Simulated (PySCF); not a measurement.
## Excited-state calculation, with input and output: C$_{5}$H$_{7}$ (charge +1)

System: C$_{5}$H$_{7}$, charge +1, SMILES C1=CC[CH+]C1.
Method: TDDFT PBE0/def2-SVPD, vertical, gas phase, core orbitals frozen in the response (PySCF 2.14.0).

The geometry comes from this level: PBE0-D3(BJ)/def2-SVP.

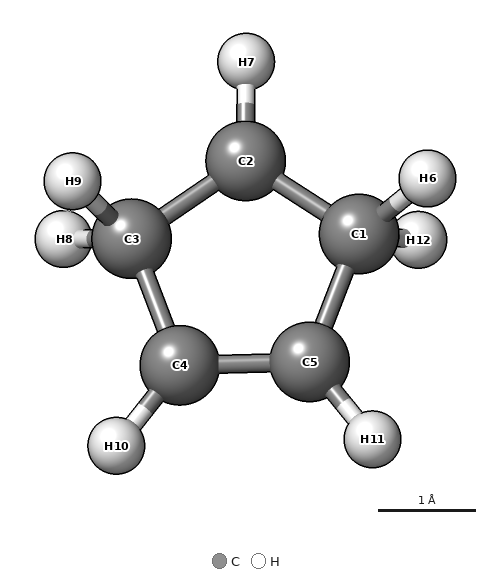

The structure as given in the input (ball-and-stick view, seen at a tilt; atoms are numbered from 1 in the order of the input).

**Results in brief**

| quantity | value |
| --- | --- |
| outcome | converged |
| total energy | −194.027315 hartree |
| HOMO | −12.76 eV |
| LUMO | −9.09 eV |
| mean polarisability | 51.16 a.u. |
| lowest excitation | 2.59 eV |
| hardware | 1 CPU thread, shared host |
| wall time | 9.7 s |
| peak memory | 0.68 GiB |

**The input**
```
{"job": {"kind": "uv", "xc": "PBE0", "basis": "def2-SVPD", "nstates": 6, "ntriplets": 0}, "charge": 1, "multiplicity": 1}
C     -1.107548     0.727814    -0.086468
C      0.276580     1.122131    -0.008164
C      1.096714    -0.049305     0.173028
C      0.147613    -1.203203     0.212370
C     -1.109183    -0.760816     0.046752
H     -1.651069     1.193153    -0.937975
H      0.647596     2.152316    -0.075725
H      1.846522     0.059268     0.987302
H      1.784951    -0.051003    -0.715885
H      0.464778    -2.238130     0.344350
H     -2.016683    -1.364850     0.022105
H     -1.602084     1.265878     0.767792
```

The first line tells a small driver script what to run in PySCF; the rest is the geometry in Å.

Launched with:
```bash
OMP_NUM_THREADS=1 python <driver script> task.json out
```

**What the program printed**
```
coarse grid: 9776 points
cycle   1  E = -193.9658762939  dE =  9.281e-01  |g| = 3.276e-01  |ddm| = 5.187e+00
cycle   2  E = -193.8676443498  dE =  9.823e-02  |g| = 6.668e-01  |ddm| = 2.044e+00
cycle   3  E = -193.9969728106  dE = -1.293e-01  |g| = 6.796e-02  |ddm| = 1.408e+00
cycle   4  E = -193.9980028074  dE = -1.030e-03  |g| = 3.120e-02  |ddm| = 1.630e-01
cycle   5  E = -193.9982569569  dE = -2.541e-04  |g| = 5.850e-03  |ddm| = 7.004e-02
cycle   6  E = -193.9982667064  dE = -9.749e-06  |g| = 1.686e-03  |ddm| = 1.947e-02
final grid: 93648 points
cycle   7  E = -194.0273059086  dE = -2.240e-05  |g| = 5.611e-03  |ddm| = 9.596e-02
cycle   8  E = -194.0273036996  dE =  2.209e-06  |g| = 6.428e-03  |ddm| = 2.203e-02
cycle   9  E = -194.0273148003  dE = -1.110e-05  |g| = 3.118e-04  |ddm| = 1.190e-02
cycle  10  E = -194.0273148166  dE = -1.630e-08  |g| = 2.265e-04  |ddm| = 1.052e-03
cycle  11  E = -194.0273148302  dE = -1.364e-08  |g| = 2.665e-05  |ddm| = 5.071e-04
cycle  12  E = -194.0273148305  dE = -2.141e-10  |g| = 1.997e-05  |ddm| = 1.261e-04
```

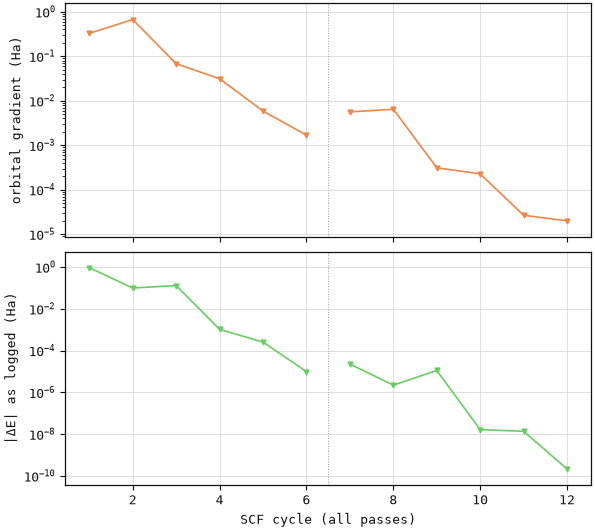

Convergence of the self-consistent field: orbital gradient and size of the energy change against the SCF cycle. The dotted line marks the change from a coarse to the final integration grid. The first 6 cycles use a coarse grid, the final grid takes over at cycle 7, and the field converges after 12 cycles in all.

```
converged SCF energy = -194.0273148305

Static polarisability (au): isotropic 51.159, principal 36.270 54.693 62.513

Singlet excitations
state   eV       nm        f      main configurations
  1   2.5853    479.6   0.01395   H->L 0.99
  2   5.2026    238.3   0.00055   H-1->L 0.99
  3   5.8915    210.4   0.00414   H-2->L 0.67, H-4->L 0.21, H-5->L 0.12
  4   5.9381    208.8   0.00005   H-3->L 0.98
  5   6.2597    198.1   0.00114   H-4->L 0.45, H-2->L 0.33, H-5->L 0.21
  6   6.8687    180.5   0.00548   H->L+1 0.41, H-5->L 0.39, H-4->L 0.19
```

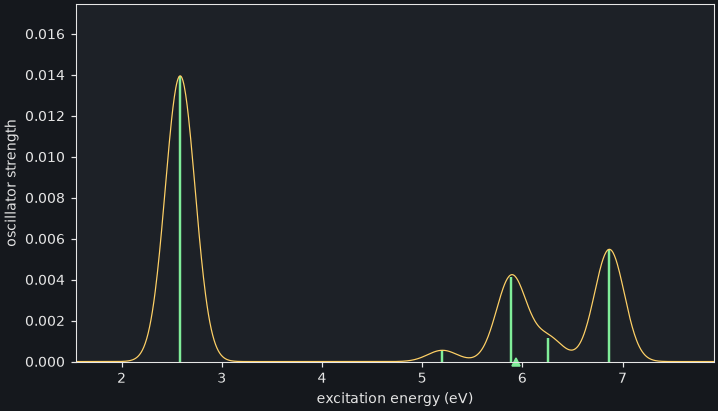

Computed excitations as sticks (degenerate states added up, dark ones marked on the axis), with a Gaussian envelope of 0.35 eV full width at half maximum, scaled to the tallest. Of the 6 states the lowest lies at 2.59 eV (f = 0.014); the strongest line is at 2.59 eV, or 480 nm (f = 0.014).

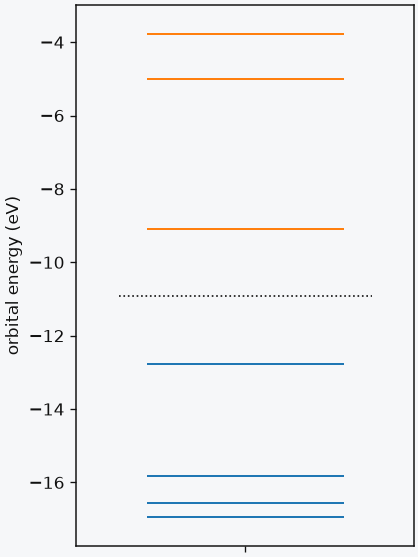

Orbital energies near the frontier; the dotted line parts filled from empty levels, and levels within 0.02 eV of each other stand side by side. Highest filled −12.76 eV, lowest empty −9.09 eV, 3.67 eV apart.

Hardware: one thread of Arm Neoverse V2. The machine was shared with other jobs.
